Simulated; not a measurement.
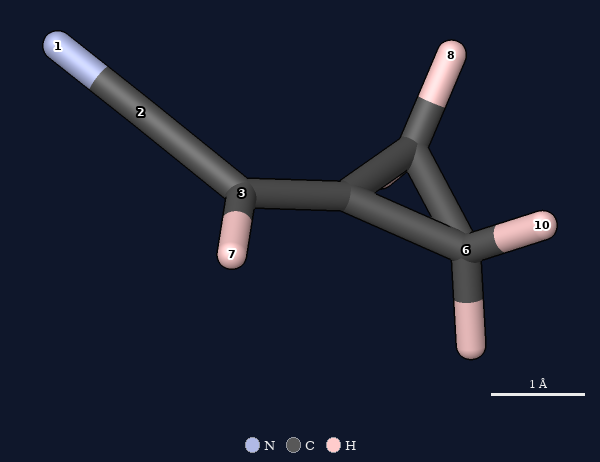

Fig. 1: The starting structure (stick view, seen at a tilt; atoms are numbered from 1 in the order of the input).

**Run report: C₅H₅N, geometry relaxation**

System: C₅H₅N, SMILES N#CC=C1CC1.
Method: RKS B3LYP-D4/def2-TZVPP.

Figures and captions count atoms from 1; the log counts them from 0 in places.

## The input
```yaml
crystal:
  periodic: [false, false, false]
  atoms:
    - { symbol: "N", position_ang: [2.32192696, 0.62025886, 1.29634189] }
    - { symbol: C, position_ang: [1.532743, 0.51536445, 0.43206623] }
    - { symbol: C, position_ang: [0.58725905, 0.39684714, -0.6329805] }
    - { symbol: C, position_ang: [-0.63195032, -0.1417692, -0.45795606] }
    - { symbol: C, position_ang: [-1.60230752, -0.75970254, 0.44837895] }
    - { symbol: C, position_ang: [-1.92269875, -0.52231295, -1.03982298] }
    - { symbol: H, position_ang: [0.90111876, 0.76318441, -1.6256197] }
    - { symbol: H, position_ang: [-2.09885618, -0.12237361, 1.20103341] }
    - { symbol: H, position_ang: [-1.42041937, -1.79452567, 0.78797864] }
    - { symbol: H, position_ang: [-2.64119036, 0.27508231, -1.29991635] }
    - { symbol: H, position_ang: [-1.96205526, -1.39709321, -1.71283353] }
basis:
  gaussian: { orbitals: def2-TZVPP }
hamiltonian:
  xc: { name: B3LYP }
  dispersion: d4
relax:
  f_tol: 0.002
  max_steps: 150
```

Machine: 4 threads of Intel Xeon @ 2.50GHz (Skylake/Cascade Lake), 189 GiB of memory available, shared host.

Run as:
```bash
dft run input.yaml --threads 4 --pin off --max-ram 10240MiB --backend cpu --events-out ev --progress --plain --runs-dir out
```

## Log
```
The last accepted step is kept in [file] (removed where the run ends without a failure and the disk answers)
Engine: dft, x86_64-unknown-linux-gnu
Functional definition: B3LYP
  parameter a0 = 0.2
  parameter ax = 0.72
  parameter ac = 0.81
  exchange = (1 - a0 - ax)*slater_x + ax*b88_x + a0*exact_x
  correlation = (1 - ac)*vwn_rpa_c + ac*lyp_c
1350 factors; their error is unknown
mean field evaluation 1: about -6746.7479 eV, gradient 6.6e1 eV
mean field evaluation 2: about -6740.1502 eV, gradient 8.4e1 eV
mean field evaluation 4: about -6756.6398 eV, gradient 5.8e0 eV
mean field evaluation 8: about -6756.7137 eV, gradient 1.7e-1 eV
mean field evaluation 16: about -6756.7061 eV, gradient 7.0e-4 eV
mean field -6756.70610265 eV, -248.3043694125 hartree, gradient 9.9e-6 eV, S^2 0.000000; 0 other end points of the search recorded, 0 dependent functions left out
the calculation of the forces begins
reference -6756.70637452 eV, -248.3043794036 hartree; 21, 21 occupied and 235, 235 virtual orbitals, 1350 factors
relax step   1: F+E_penalty+E_count = -6757.04165947 eV  Δ(F+E_penalty+E_count) = +0.000e0 eV  max|allowed force component| = 1.794e0 eV/Å  Δτ_max = 0.0000 Å  (32 SCF iters, accepted)
these checks for a lower state are left out or cut short: starts, cluster_reference, orbital_swaps, neighbouring_geometries, increment
1350 factors; their error is unknown
mean field -6756.78003316 eV, -248.3070863088 hartree, gradient 1.8e-5 eV, S^2 0.000000; 0 other end points of the search recorded, 0 dependent functions left out
the calculation of the forces begins
reference -6756.78030187 eV, -248.3070961836 hartree; 21, 21 occupied and 235, 235 virtual orbitals, 1350 factors
relax step   2: F+E_penalty+E_count = -6757.11837567 eV  Δ(F+E_penalty+E_count) = -7.672e-2 eV  max|allowed force component| = 2.388e-1 eV/Å  Δτ_max = 0.0367 Å  (35 SCF iters, accepted)
these checks for a lower state are left out or cut short: starts, cluster_reference, orbital_swaps, neighbouring_geometries, increment
1350 factors; their error is unknown
mean field evaluation 32: about -6756.7830 eV, gradient 4.4e-4 eV
mean field -6756.78295874 eV, -248.3071938218 hartree, gradient 1.8e-5 eV, S^2 0.000000; 0 other end points of the search recorded, 0 dependent functions left out
the calculation of the forces begins
reference -6756.78322634 eV, -248.3072036557 hartree; 21, 21 occupied and 235, 235 virtual orbitals, 1350 factors
relax step   3: F+E_penalty+E_count = -6757.12213220 eV  Δ(F+E_penalty+E_count) = -3.757e-3 eV  max|allowed force component| = 8.707e-2 eV/Å  Δτ_max = 0.0185 Å  (35 SCF iters, accepted)
these checks for a lower state are left out or cut short: starts, cluster_reference, orbital_swaps, neighbouring_geometries, increment
1350 factors; their error is unknown
mean field -6756.78354986 eV, -248.3072155451 hartree, gradient 1.8e-5 eV, S^2 0.000000; 0 other end points of the search recorded, 0 dependent functions left out
the calculation of the forces begins
reference -6756.78381736 eV, -248.3072253755 hartree; 21, 21 occupied and 235, 235 virtual orbitals, 1350 factors
relax step   4: F+E_penalty+E_count = -6757.12279265 eV  Δ(F+E_penalty+E_count) = -6.605e-4 eV  max|allowed force component| = 5.233e-2 eV/Å  Δτ_max = 0.0163 Å  (34 SCF iters, accepted)
these checks for a lower state are left out or cut short: starts, cluster_reference, orbital_swaps, neighbouring_geometries, increment
1350 factors; their error is unknown
mean field -6756.78383285 eV, -248.3072259446 hartree, gradient 1.8e-5 eV, S^2 0.000000; 0 other end points of the search recorded, 0 dependent functions left out
the calculation of the forces begins
reference -6756.78410045 eV, -248.3072357788 hartree; 21, 21 occupied and 235, 235 virtual orbitals, 1350 factors
relax step   5: F+E_penalty+E_count = -6757.12300681 eV  Δ(F+E_penalty+E_count) = -2.142e-4 eV  max|allowed force component| = 1.735e-2 eV/Å  Δτ_max = 0.0047 Å  (35 SCF iters, accepted)
these checks for a lower state are left out or cut short: starts, cluster_reference, orbital_swaps, neighbouring_geometries, increment
1350 factors; their error is unknown
mean field -6756.78382443 eV, -248.3072256352 hartree, gradient 1.8e-5 eV, S^2 0.000000; 0 other end points of the search recorded, 0 dependent functions left out
the calculation of the forces begins
reference -6756.78409202 eV, -248.3072354688 hartree; 21, 21 occupied and 235, 235 virtual orbitals, 1350 factors
relax step   6: F+E_penalty+E_count = -6757.12302086 eV  Δ(F+E_penalty+E_count) = -1.405e-5 eV  max|allowed force component| = 9.036e-3 eV/Å  Δτ_max = 0.0007 Å  (36 SCF iters, accepted)
these checks for a lower state are left out or cut short: starts, cluster_reference, orbital_swaps, neighbouring_geometries, increment
1350 factors; their error is unknown
mean field -6756.78379456 eV, -248.3072245376 hartree, gradient 1.8e-5 eV, S^2 0.000000; 0 other end points of the search recorded, 0 dependent functions left out
the calculation of the forces begins
reference -6756.78406213 eV, -248.3072343707 hartree; 21, 21 occupied and 235, 235 virtual orbitals, 1350 factors
relax step   7: F+E_penalty+E_count = -6757.12302915 eV  Δ(F+E_penalty+E_count) = -8.288e-6 eV  max|allowed force component| = 1.833e-3 eV/Å  Δτ_max = 0.0014 Å  (36 SCF iters, accepted)
1350 factors; their error is unknown
mean field evaluation 64: about -6756.7896 eV, gradient 6.3e-1 eV
```

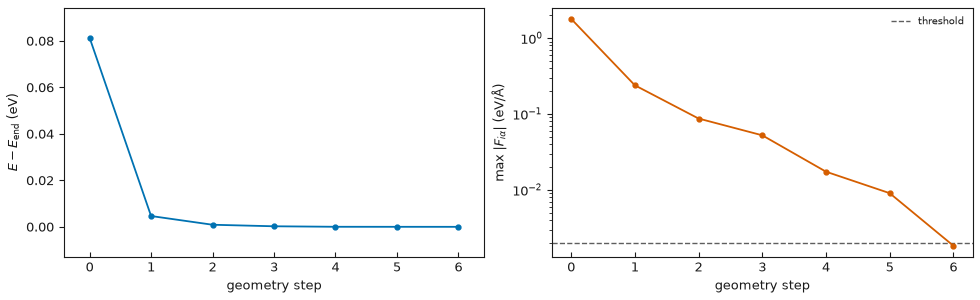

Fig. 2: Progress of the relaxation, step by step (the first geometry is step 0 here and step 1 in the log).

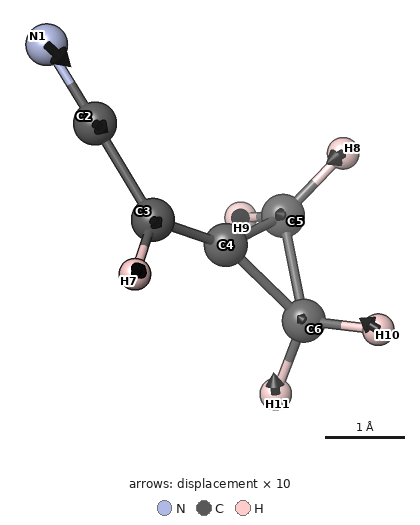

Fig. 3: The starting structure with the displacements as black arrows, magnified 10 times (ball-and-stick view, seen at a tilt). The two geometries are laid on each other by the best rigid fit. N1 moves most after the best rigid fit: 0.045 Å. By element the largest moves are N 0.045 Å, H 0.030 Å, C 0.025 Å. Distances before and after: N1–C2 1.175 → 1.153 Å, C3–C4 1.344 → 1.324 Å, C3–H7 1.104 → 1.083 Å, C4–C5 1.465 → 1.455 Å. The energy falls by 0.081 eV in 6 geometry steps. Largest force component: 1.8 eV/Å at the start, 0.0018 eV/Å at the end. (Atoms are counted from 1 in the order of the input.)

```
mean field -6756.78379456 eV, -248.3072245376 hartree, gradient 1.8e-5 eV, S^2 0.000000; 1 other end points of the search recorded, 0 dependent functions left out
the calculation of the forces begins
reference -6756.78406213 eV, -248.3072343707 hartree; 21, 21 occupied and 235, 235 virtual orbitals, 1350 factors
Total energy: -6757.12329672 eV, -248.3197010119 hartree
Atom 0 at     2.281552     0.609042     1.279357 Å, force    -0.000379    -0.000194     0.000558 eV/Å
Atom 1 at     1.509977     0.506255     0.428773 Å, force     0.000272     0.000124    -0.000362 eV/Å
Atom 2 at     0.571282     0.388542    -0.636047 Å, force    -0.000215    -0.000727     0.000928 eV/Å
Atom 3 at    -0.628689    -0.141344    -0.459159 Å, force     0.001347     0.001038    -0.001833 eV/Å
Atom 4 at    -1.588627    -0.753768     0.446866 Å, force    -0.000142    -0.000253     0.001168 eV/Å
Atom 5 at    -1.911672    -0.518735    -1.036924 Å, force    -0.001074    -0.000401    -0.000056 eV/Å
Atom 6 at     0.885709     0.754962    -1.605575 Å, force     0.000059     0.000385    -0.000467 eV/Å
Atom 7 at    -2.077397    -0.124911     1.180832 Å, force     0.000151    -0.000402    -0.000150 eV/Å
Atom 8 at    -1.410619    -1.770487     0.774982 Å, force    -0.000076     0.000450     0.000085 eV/Å
Atom 9 at    -2.617418     0.264607    -1.285278 Å, force     0.000192    -0.000409    -0.000028 eV/Å
Atom 10 at    -1.950528    -1.381202    -1.691158 Å, force    -0.000135     0.000390     0.000158 eV/Å
Dipole moment:    -0.797643    -0.187457    -0.550382 e Å
```

## Trajectory as extended XYZ (Å, eV, eV/Å), 7 frames, from step=1 to step=7
```
11
Properties=species:S:1:pos:R:3:forces:R:3 step=1 energy=-6757.04166
N     2.3219    0.6203    1.2963   -1.6329  -0.2152  -1.7938
C     1.5327    0.5154    0.4321    1.3909   0.1775   1.5688
C     0.5873    0.3968   -0.6330   -0.6733  -0.2266  -0.3090
C    -0.6320   -0.1418   -0.4580    0.5875   0.2466  -0.0203
C    -1.6023   -0.7597    0.4484   -0.0084  -0.0924   0.3845
C    -1.9227   -0.5223   -1.0398   -0.1702   0.0165  -0.3551
H     0.9011    0.7632   -1.6256   -0.1710  -0.2070   0.6269
H    -2.0989   -0.1224    1.2010    0.2981  -0.3772  -0.4810
H    -1.4204   -1.7945    0.7880   -0.1063   0.6313  -0.2321
H    -2.6412    0.2751   -1.2999    0.4479  -0.4802   0.1810
H    -1.9621   -1.3971   -1.7128    0.0377   0.5268   0.4301
11
Properties=species:S:1:pos:R:3:forces:R:3 step=2 energy=-6757.11838
N     2.2898    0.6140    1.2797   -0.0094  -0.0015  -0.0099
C     1.5177    0.5079    0.4298   -0.0084  -0.0105  -0.0087
C     0.5789    0.3863   -0.6341   -0.2388  -0.0089  -0.1477
C    -0.6268   -0.1433   -0.4582    0.0909   0.0264   0.0163
C    -1.5928   -0.7556    0.4474    0.0133  -0.0364   0.1209
C    -1.9134   -0.5197   -1.0373   -0.0456   0.0156  -0.1219
H     0.8858    0.7617   -1.6090   -0.0230  -0.0821   0.1808
H    -2.0835   -0.1247    1.1873    0.0933  -0.1009  -0.1509
H    -1.4162   -1.7772    0.7810   -0.0297   0.1842  -0.0808
H    -2.6212    0.2683   -1.2918    0.1356  -0.1375   0.0656
H    -1.9547   -1.3847   -1.6982    0.0219   0.1516   0.1363
11
Properties=species:S:1:pos:R:3:forces:R:3 step=3 energy=-6757.12213
N     2.2852    0.6067    1.2772    0.0241   0.0030   0.0282
C     1.5105    0.5089    0.4293   -0.0199   0.0167  -0.0111
C     0.5682    0.3975   -0.6321    0.0328  -0.0871  -0.0605
C    -0.6297   -0.1367   -0.4573   -0.0531  -0.0122   0.0272
C    -1.5896   -0.7540    0.4465    0.0057   0.0259   0.0112
C    -1.9114   -0.5180   -1.0365    0.0106  -0.0011  -0.0141
H     0.8872    0.7434   -1.6078   -0.0039   0.0548   0.0188
H    -2.0802   -0.1288    1.1819   -0.0132   0.0120   0.0007
H    -1.4099   -1.7701    0.7745    0.0143  -0.0113  -0.0056
H    -2.6196    0.2624   -1.2860   -0.0018   0.0152   0.0062
H    -1.9473   -1.3784   -1.6930    0.0045  -0.0160  -0.0009
11
Properties=species:S:1:pos:R:3:forces:R:3 step=4 energy=-6757.12279
N     2.2825    0.6115    1.2788   -0.0026  -0.0005  -0.0014
C     1.5109    0.5057    0.4286    0.0121  -0.0071   0.0070
C     0.5727    0.3842   -0.6358    0.0022   0.0523  -0.0107
C    -0.6275   -0.1433   -0.4590   -0.0304  -0.0209   0.0144
C    -1.5892   -0.7539    0.4464    0.0122  -0.0053  -0.0042
C    -1.9110   -0.5188   -1.0367    0.0050   0.0045  -0.0013
H     0.8816    0.7582   -1.6041    0.0211  -0.0151  -0.0075
H    -2.0772   -0.1253    1.1799   -0.0090   0.0224   0.0161
H    -1.4129   -1.7698    0.7754    0.0031  -0.0292   0.0035
H    -2.6149    0.2648   -1.2861   -0.0175   0.0231  -0.0019
H    -1.9515   -1.3803   -1.6908    0.0039  -0.0244  -0.0140
11
Properties=species:S:1:pos:R:3:forces:R:3 step=5 energy=-6757.12301
N     2.2833    0.6100    1.2787   -0.0011  -0.0003   0.0000
C     1.5109    0.5066    0.4288    0.0030  -0.0003   0.0036
C     0.5716    0.3883   -0.6351   -0.0095   0.0020  -0.0174
C    -0.6284   -0.1415   -0.4586   -0.0061  -0.0047   0.0091
C    -1.5893   -0.7540    0.4466    0.0048  -0.0014   0.0111
C    -1.9114   -0.5187   -1.0368   -0.0028   0.0020  -0.0124
H     0.8843    0.7546   -1.6054    0.0071   0.0006   0.0060
H    -2.0783   -0.1257    1.1809   -0.0005   0.0040  -0.0020
H    -1.4118   -1.7706    0.7753    0.0017  -0.0021  -0.0034
H    -2.6170    0.2645   -1.2860    0.0005   0.0030   0.0033
H    -1.9504   -1.3806   -1.6917    0.0029  -0.0029   0.0019
11
Properties=species:S:1:pos:R:3:forces:R:3 step=6 energy=-6757.12302
N     2.2827    0.6096    1.2788   -0.0002  -0.0001   0.0010
C     1.5106    0.5065    0.4288    0.0010   0.0000   0.0015
C     0.5714    0.3885   -0.6354   -0.0063  -0.0012  -0.0090
C    -0.6286   -0.1414   -0.4588   -0.0011  -0.0013   0.0044
C    -1.5891   -0.7539    0.4467    0.0022  -0.0011   0.0083
C    -1.9115   -0.5187   -1.0368   -0.0030   0.0008  -0.0084
H     0.8849    0.7545   -1.6055    0.0043   0.0017   0.0023
H    -2.0780   -0.1254    1.1809   -0.0001   0.0016  -0.0016
H    -1.4113   -1.7706    0.7751    0.0009  -0.0004  -0.0020
H    -2.6171    0.2646   -1.2857    0.0007   0.0011   0.0020
H    -1.9504   -1.3808   -1.6915    0.0015  -0.0010   0.0015
11
Properties=species:S:1:pos:R:3:forces:R:3 step=7 energy=-6757.12303
N     2.2816    0.6090    1.2794   -0.0004  -0.0002   0.0006
C     1.5100    0.5063    0.4288    0.0003   0.0001  -0.0004
C     0.5713    0.3885   -0.6360   -0.0002  -0.0007   0.0009
C    -0.6287   -0.1413   -0.4592    0.0013   0.0010  -0.0018
C    -1.5886   -0.7538    0.4469   -0.0001  -0.0003   0.0012
C    -1.9117   -0.5187   -1.0369   -0.0011  -0.0004  -0.0001
H     0.8857    0.7550   -1.6056    0.0001   0.0004  -0.0005
H    -2.0774   -0.1249    1.1808    0.0002  -0.0004  -0.0001
H    -1.4106   -1.7705    0.7750   -0.0001   0.0004   0.0001
H    -2.6174    0.2646   -1.2853    0.0002  -0.0004   0.0000
H    -1.9505   -1.3812   -1.6912   -0.0001   0.0004   0.0002
```

## Summary

```csv
quantity,value
outcome,converged
total energy,−6757.1233 eV
mean-field energy,−6756.7841 eV
SCF solution under orbital rotations,stable
largest force (length of the vector) at the end,0.003 eV/Å
wall time,64 s (CPU time 3.8 min)
peak memory,0.73 GiB
```
